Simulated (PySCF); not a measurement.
**Excited-state calculation, with input and output: SiNH₅O₂**

System: SiNH₅O₂, SMILES N[SiH](O)O.
Method: TDDFT PBE0/def2-SVPD, vertical, gas phase, core orbitals frozen in the response (PySCF 2.14.0).

The geometry comes from this level: PBE0-D3(BJ)/def2-SVP.

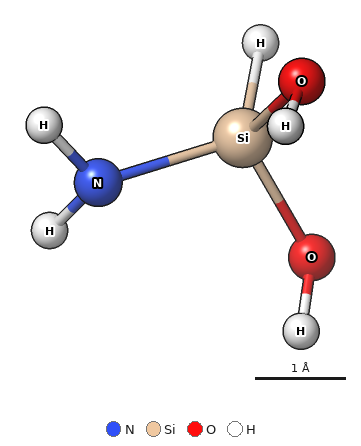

Figure 1. The structure (ball-and-stick view, seen at a tilt). Bond lengths as drawn: H–N 1.01 Å, H–O 0.96 Å, H–Si 1.48 Å, N–Si 1.73 Å and O–Si 1.66 Å.

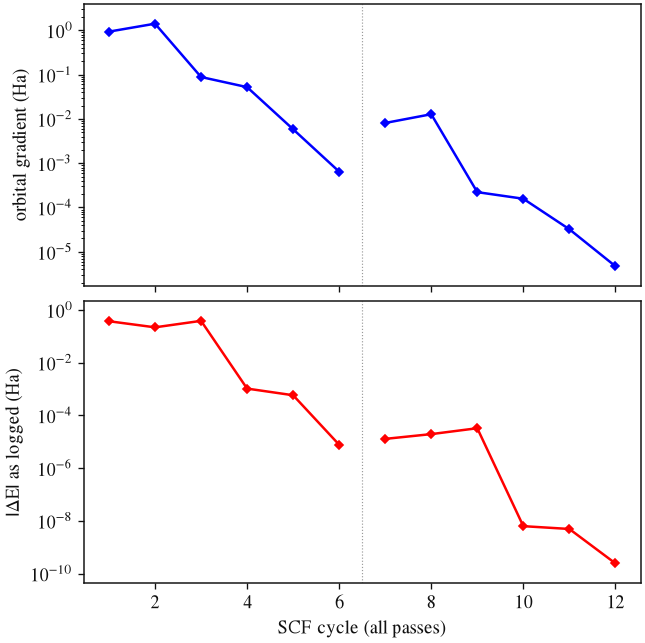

Figure 2. Convergence of the self-consistent field: orbital gradient and size of the energy change against the SCF cycle. The dotted line marks the change from a coarse to the final integration grid. The first 6 cycles use a coarse grid, the final grid takes over at cycle 7, and the field converges after 12 cycles in all.

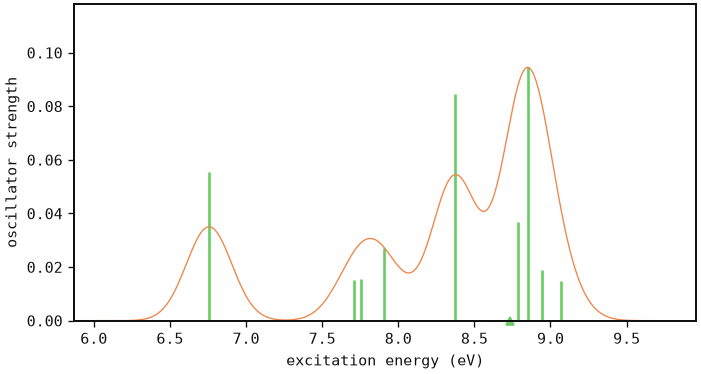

Figure 3. Computed excitations as sticks (degenerate states added up, dark ones marked on the axis), with a Gaussian envelope of 0.35 eV full width at half maximum, scaled to the tallest. Of the 10 states the lowest lies at 6.76 eV (f = 0.055); the strongest line is at 8.85 eV, or 140 nm (f = 0.095).

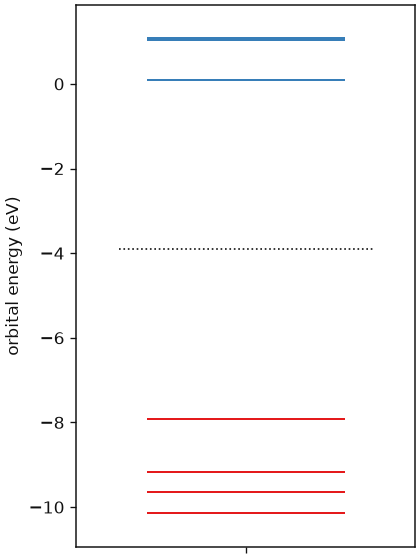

Figure 4. Orbital energies near the frontier; the dotted line parts filled from empty levels, and levels within 0.02 eV of each other stand side by side. Highest filled −7.91 eV, lowest empty 0.10 eV, 8.01 eV apart.

The input and output of the run follow.

**Input file**
```
{"job": {"kind": "uv", "xc": "PBE0", "basis": "def2-SVPD", "ip": true}, "charge": 0, "multiplicity": 1}
N      1.214614     0.034116    -0.362824
Si    -0.276727    -0.096365     0.497918
O     -1.020185     1.382302     0.375921
O     -1.099825    -1.376527    -0.162973
H      1.815890     0.833170    -0.191624
H      1.771924    -0.797802    -0.526682
H     -0.253487    -0.383978     1.948986
H     -0.982116     1.791449    -0.493967
H     -1.119707    -1.406303    -1.124322
```

The first line tells a small driver script what to run in PySCF; the rest is the geometry in Å.

Launch command:
```bash
OMP_NUM_THREADS=1 python <driver script> task.json out
```

**What the program printed**
```
coarse grid: 7960 points
cycle   1  E = -497.0170081600  dE =  3.730e-01  |g| = 9.352e-01  |ddm| = 3.384e+00
cycle   2  E = -496.7981187906  dE =  2.189e-01  |g| = 1.413e+00  |ddm| = 2.321e+00
cycle   3  E = -497.1837864055  dE = -3.857e-01  |g| = 8.834e-02  |ddm| = 1.310e+00
cycle   4  E = -497.1848243699  dE = -1.038e-03  |g| = 5.218e-02  |ddm| = 1.322e-01
cycle   5  E = -497.1854049972  dE = -5.806e-04  |g| = 5.837e-03  |ddm| = 7.090e-02
cycle   6  E = -497.1854126845  dE = -7.687e-06  |g| = 6.448e-04  |ddm| = 7.146e-03
final grid: 72200 points
cycle   7  E = -497.2533953150  dE = -1.283e-05  |g| = 8.101e-03  |ddm| = 3.751e-02
cycle   8  E = -497.2533758628  dE =  1.945e-05  |g| = 1.276e-02  |ddm| = 1.908e-02
cycle   9  E = -497.2534084131  dE = -3.255e-05  |g| = 2.222e-04  |ddm| = 1.164e-02
cycle  10  E = -497.2534084193  dE = -6.262e-09  |g| = 1.576e-04  |ddm| = 3.951e-04
cycle  11  E = -497.2534084242  dE = -4.899e-09  |g| = 3.227e-05  |ddm| = 2.131e-04
cycle  12  E = -497.2534084245  dE = -2.431e-10  |g| = 4.731e-06  |ddm| = 4.024e-05
converged SCF energy = -497.2534084245

Static polarisability (au): isotropic 42.633, principal 41.388 42.286 44.225

Singlet excitations
state   eV       nm        f      main configurations
  1   6.7574    183.5   0.05539   H->L 0.93
  2   7.7111    160.8   0.01501   H->L+1 0.97
  3   7.7567    159.8   0.01545   H->L+2 0.92
  4   7.9061    156.8   0.02699   H-1->L 0.93
  5   8.3706    148.1   0.08461   H-2->L 0.80, H-1->L+1 0.12
  6   8.7351    141.9   0.00042   H->L+5 0.77, H->L+4 0.17
  7   8.7844    141.1   0.03700   H->L+3 0.58, H-1->L+1 0.24, H-3->L 0.09
  8   8.8497    140.1   0.09452   H-1->L+1 0.45, H->L+3 0.37, H-2->L 0.10
  9   8.9421    138.7   0.01899   H-4->L 0.53, H-2->L+1 0.17, H-1->L+2 0.17
 10   9.0711    136.7   0.01484   H->L+4 0.58, H-1->L+2 0.22, H->L+5 0.13

Triplet excitations (Tamm-Dancoff, eV): 6.4004 7.3126 7.5914 7.6209
Vertical ionisation energy (delta-SCF) = 10.2910 eV
```

**Key numbers**

- outcome: converged
- total energy: −497.253408 hartree
- HOMO: −7.91 eV
- LUMO: 0.10 eV
- dipole moment: 3.02 D
- mean polarisability: 42.63 a.u.
- vertical ionisation energy: 10.29 eV
- lowest singlet excitation: 6.76 eV
- hardware: 1 CPU thread, shared host
- wall time: 18 s
- peak memory: 0.59 GiB

Hardware: one thread of Arm Neoverse V2. The machine was shared with other jobs.
